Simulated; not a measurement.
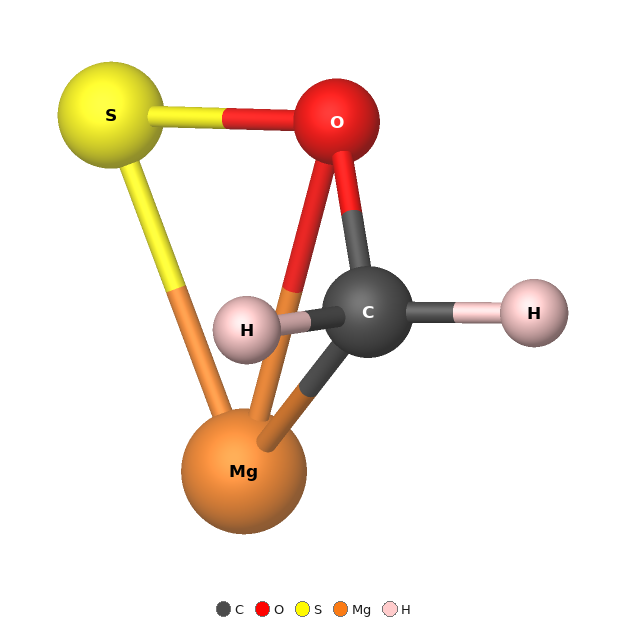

The geometry was computed by an optimisation with PBE0-D4/def2-TZVP. No frequency run is at hand to confirm it as a minimum. Method: RKS PBE0-D4/def2-TZVPP.

Computed properties:

The species is CH2MgOS.
- HOMO energy (Kohn–Sham orbital): −5.67 eV
- LUMO energy (Kohn–Sham orbital): −2.58 eV
- HOMO–LUMO gap: 3.10 eV

A run of the PBE0-D4/def2-TZVPP calculation behind this (6 atoms in its input) took 3.7 s on 2 threads of Arm Neoverse V1. The host was shared, and the program was a development build.
